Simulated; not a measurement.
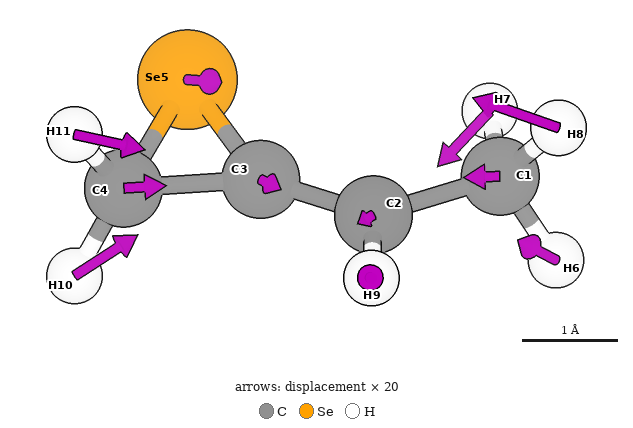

A relaxation of C4H6Se. The starting structure is drawn; purple arrows show the displacements, 20 times their true length. The two geometries are superimposed by the best rigid fit.

A ball-and-stick model, seen from a free direction.

The start comes from PBE-D4/def2-SVP.

Level of theory: RKS PBE0-D4/def2-TZVP. (force threshold 0.005 eV/Å; at most 150 steps)

> What did the optimiser do to the structure, and how much energy did it gain?

Over 6 accepted moves (7 points after the start) the energy falls by 0.060 eV. Largest force component: 0.71 eV/Å at the start, 0.0023 eV/Å at the end. The line search rejected the trial step at point 4 of the run, counted from 0. The largest move after the best rigid fit is that of H8, 0.051 Å. By element the largest moves are H 0.051 Å, Se 0.034 Å, C 0.023 Å. Near-neighbour distances that change, for instance: C4–Se5 2.016 → 1.992 Å, C2–C3 1.339 → 1.317 Å, C1–H6 1.112 → 1.094 Å, C3–Se5 1.909 → 1.893 Å. The run took 37 s on 4 threads of Arm Neoverse V1 (shared host).
